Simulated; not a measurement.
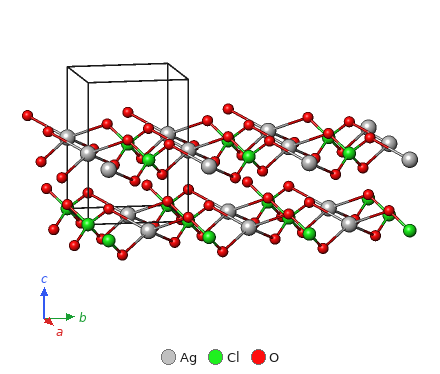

System AgClO4 (space group I-42m, No. 121); source of the atomic positions: the geometry relaxed with DFT PBEsol, scalar-relativistic, plane waves, PAW.

Bonds are taken as Ag–O below 2.6 Å and Cl–O below 1.6 Å. The graph is simplified in the usual way: terminal and isolated atoms are pruned, two-connected atoms become edges.

**What kind of net remains, and which atoms are its nodes?**

A uninodal 4-connected, two-periodic (layers) net: Ag and Cl are 4-connected nodes. O becomes part of the edges.

**Name the underlying net.**

It is the sql net, known from the square lattice.

**How do the layers lie?**

The layers lie parallel to (001).

**Give the first six terms of the coordination sequence (nodes one, two, three … edges away).**

Ag and Cl: 4, 8, 12, 16, 20, 24.

Run time: a run of the PBEsol cell relaxation behind this (6 atoms in its input) needed 80 s on one thread of Arm Neoverse V1. The host was shared with other jobs. The program was a development build.
